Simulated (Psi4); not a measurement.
**CdHClO (SMILES [OH][Cd][Cl]): MP2/def2-TZVP (core potential)**

What is the energy change on altering one bond length of CdHClO at MP2/def2-TZVP (core potential)? 

The calculation is run with Psi4 1.11.

2 further runs of the same task are left out: 2 set aside as unsound or not needed.

### Step 1. The molecule

CdHClO: 4 atoms, total charge 0, spin state singlet. SMILES: `[OH][Cd][Cl]`. Geometry: relaxed at PBE0-D4/def2-TZVP.

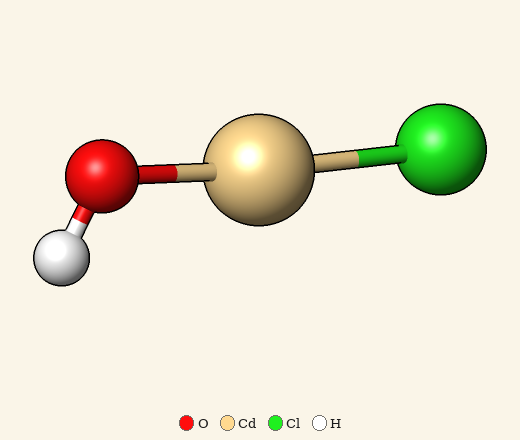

Viewed from a chosen angle; oxygen red, cadmium orange, chlorine green, hydrogen white.

### Step 2. A single-point energy at MP2/def2-TZVP (core potential)

The input, job.inp:

```
memory 1600 MB

molecule system {
  0 1
  O     -0.942700     0.761800    -0.794900
  Cd     0.513700    -0.131900     0.165500
  Cl     2.287000    -1.071400     1.210400
  H     -1.802500     0.381100    -0.601200
  symmetry c1
}

set puream true
set e_convergence 1e-09
set d_convergence 1e-08
set scf_type pk
set num_frozen_docc 6
set mp2_type conv

E, wfn = energy("mp2/def2-TZVP", return_wfn=True)
```

Started as:

```console
$ psi4 job.inp job.out -n 1
```

job.out:

```text
[...]
    !!!  WARNING: ECP capability is in beta. Please check occupations closely.  !!!
[...]
  Running in c1 symmetry.
[...]
  Nuclear repulsion =  150.335920131485096
[...]
  Multiplicity = 1
[...]
  Nalpha       = 23
  Nbeta        = 23
[...]
    Number of basis functions: 114
[...]
   @RHF iter   1:  -701.70943962589024   -1.27891e+00   5.90899e-03 DIIS/ADIIS
[...]
   @RHF iter  13:  -701.90620978213781   -5.00222e-12   4.02227e-09 DIIS
[...]
    Orbital Energies [Eh]
    ---------------------
    Doubly Occupied:
       1A   -104.801994     2A    -20.523805     3A    -10.530377
       4A     -7.997049     5A     -7.996100     6A     -7.996094
       7A     -4.875426     8A     -3.245902     9A     -3.245204
      10A     -3.241160    11A     -1.269772    12A     -1.054265
      13A     -0.803684    14A     -0.799290    15A     -0.797967
      16A     -0.797955    17A     -0.793989    18A     -0.601420
      19A     -0.482383    20A     -0.466543    21A     -0.466393
      22A     -0.442574    23A     -0.439728
[...]
  @RHF Final Energy:  -701.90620978213781
   => Energetics <=
    Nuclear Repulsion Energy =            150.3359201314850964
    One-Electron Energy =               -1337.1461139969474061
    Two-Electron Energy =                 484.9039840833243602
    Total Energy =                       -701.9062097821379211
[...]
 Multipole Moments:
 ------------------------------------------------------------------------------------
     Multipole            Electronic (a.u.)      Nuclear  (a.u.)        Total (a.u.)
 ------------------------------------------------------------------------------------
 L = 1.  Multiply by 2.5417464519 to convert [e a0] to [Debye]
 Dipole X            :        -12.2055503           11.5077378           -0.6978125
 Dipole Y            :          6.0089603           -6.2467933           -0.2378330
 Dipole Z            :         -6.8089909            6.9065944            0.0976036
 Magnitude           :                                                    0.7436621
[...]
	SCS-MP2 Total Energy (a.u.)        :  -702.78024161967653
	SOS-MP2 Total Energy (a.u.)        :  -702.68510795642203
	SCSN-MP2 Total Energy (a.u.)       :  -702.40851552412130
[...]
	SOS-PI-MP2 Total Energy (a.u.)     :  -702.81492431880270
[...]
	MP2 Total Energy (a.u.)            :  -702.84069258380464
[...]
```

Wall time 12 s (1 thread of Intel Xeon 6975P-C (Granite Rapids), shared host); peak memory 0.9 GiB.

### Step 3. The distorted shape, same level

The input, cdclho.xyz:

```xyz
4
CdClHO
O     -3.070676     1.889209    -2.048790
Cd    -1.614276     0.995509    -1.088390
Cl     2.287000    -1.071400     1.210400
H     -3.930476     1.508509    -1.855090
```

The input, cdclho_ase.py:

```python
import numpy as np
from ase.calculators.psi4 import Psi4
from ase.io import read

atoms = read('cdclho.xyz')
calc = Psi4(atoms=atoms, method='mp2', basis='def2-TZVP', memory='1600MB', num_threads=1, charge=0, multiplicity=1, label='calc')
calc.psi4.set_options({'puream': True, 'e_convergence': 1e-09, 'd_convergence': 1e-08, 'scf_type': 'pk', 'num_frozen_docc': 6, 'mp2_type': 'conv'})
atoms.calc = calc

print(f'energy: {atoms.get_potential_energy():.6f} eV')
```

Started as:

```console
$ python cdclho_ase.py
```

calc.dat:

```text
[...]
    !!!  WARNING: ECP capability is in beta. Please check occupations closely.  !!!
[...]
  Running in c1 symmetry.
[...]
  Nuclear repulsion =   99.589498985657499
[...]
  Multiplicity = 1
[...]
  Nalpha       = 23
  Nbeta        = 23
[...]
    Number of basis functions: 114
[...]
   @RHF iter   1:  -701.49122405619948   -1.33852e+00   6.24187e-03 ADIIS/DIIS
[...]
   @RHF iter  16:  -701.72791332556631   -3.64935e-11   4.34231e-09 DIIS
[...]
    Orbital Energies [Eh]
    ---------------------
    Doubly Occupied:
       1A   -104.671250     2A    -20.604995     3A    -10.396599
       4A     -7.863161     5A     -7.862503     6A     -7.862502
       7A     -4.994974     8A     -3.366562     9A     -3.365853
      10A     -3.362154    11A     -1.346039    12A     -0.919694
      13A     -0.917316    14A     -0.917241    15A     -0.915312
      16A     -0.912924    17A     -0.892547    18A     -0.679814
      19A     -0.539859    20A     -0.539636    21A     -0.310450
      22A     -0.310449    23A     -0.285503
[...]
  @RHF Final Energy:  -701.72791332556631
   => Energetics <=
    Nuclear Repulsion Energy =             99.5894989856574995
    One-Electron Energy =               -1234.9601467978043274
    Two-Electron Energy =                 433.6427344865806504
    Total Energy =                       -701.7279133255663055
[...]
 Multipole Moments:
 ------------------------------------------------------------------------------------
     Multipole            Electronic (a.u.)      Nuclear  (a.u.)        Total (a.u.)
 ------------------------------------------------------------------------------------
 L = 1.  Multiply by 2.5417464519 to convert [e a0] to [Debye]
 Dipole X            :        -45.6605133           40.8733469           -4.7871664
 Dipole Y            :         23.7379185          -21.8047940            1.9331245
 Dipole Z            :        -26.5257021           24.2100056           -2.3156965
 Magnitude           :                                                    5.6583021
[...]
	SCS-MP2 Total Energy (a.u.)        :  -702.60304871084134
	SOS-MP2 Total Energy (a.u.)        :  -702.51024396992455
	SCSN-MP2 Total Energy (a.u.)       :  -702.21792235760745
[...]
	SOS-PI-MP2 Total Energy (a.u.)     :  -702.64063241065094
[...]
	MP2 Total Energy (a.u.)            :  -702.65826975194886
[...]
```

The script printed:

```text
energy: -19120.305421 eV
```

Run time: 10 s. Hardware: 1 thread of Intel Xeon 6975P-C (Granite Rapids), shared host; peak memory 0.92 GiB.

### Step 4. Outcome

Level: MP2/def2-TZVP (core potential), 6 core orbitals frozen.

| quantity | value |
| --- | --- |
| first shape: total energy | -702.84069 Eh |
| first shape: HOMO energy (Hartree–Fock orbitals) | -11.97 eV |
| first shape: LUMO energy (Hartree–Fock orbitals) | 1.05 eV |
| first shape: HOMO–LUMO gap (Hartree–Fock orbitals) | 13.02 eV |
| first shape: correlation energy (6 core orbitals frozen) | -934.5 mEh |
| distorted shape: total energy | -702.65827 Eh |
| distorted shape: HOMO energy (Hartree–Fock orbitals) | -7.77 eV |
| distorted shape: LUMO energy (Hartree–Fock orbitals) | -3.60 eV |
| distorted shape: HOMO–LUMO gap (Hartree–Fock orbitals) | 4.17 eV |
| distorted shape: correlation energy (6 core orbitals frozen) | -930.4 mEh |
| energy change with the Cd2–Cl3 bond stretched from 2.263 to 4.978 Å | 4.964 eV |

**Reading.** One bond (distorted shape) is far stretched, which a spin-restricted single reference describes badly; perturbation theory on it can break down and give far too much correlation. With the Cd2–Cl3 bond stretched from 2.263 to 4.978 Å the energy rises by 4.96 eV (479 kJ/mol). The first shape isn't relaxed at this level, so the change isn't measured from a minimum. A restricted reference can't describe the breaking bond well at this length.
